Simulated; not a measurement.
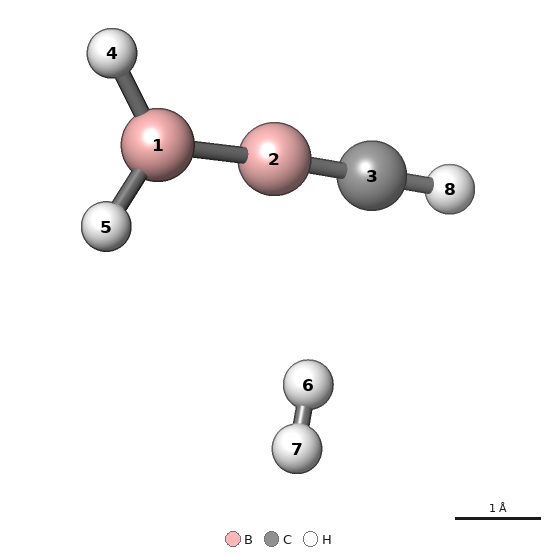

The atoms are numbered. State: charge −1, singlet. The geometry was computed by an optimisation with PBE-D4/def2-SVPD. No frequency run is at hand to confirm it as a minimum.

Which atoms are bonded, and how long are the bonds?

```tsv
bond	length (Å)
B1–B2	1.625
B1–H4	1.232
B1–H5	1.233
B2–C3	1.359
C3–H8	1.088
H6–H7	0.785
```

Run time: the calculation behind this (8 atoms in its input) took 33 s (wall time) on 2 threads of Arm Neoverse V1. The host was shared, so the time is rough. The program was a development build.
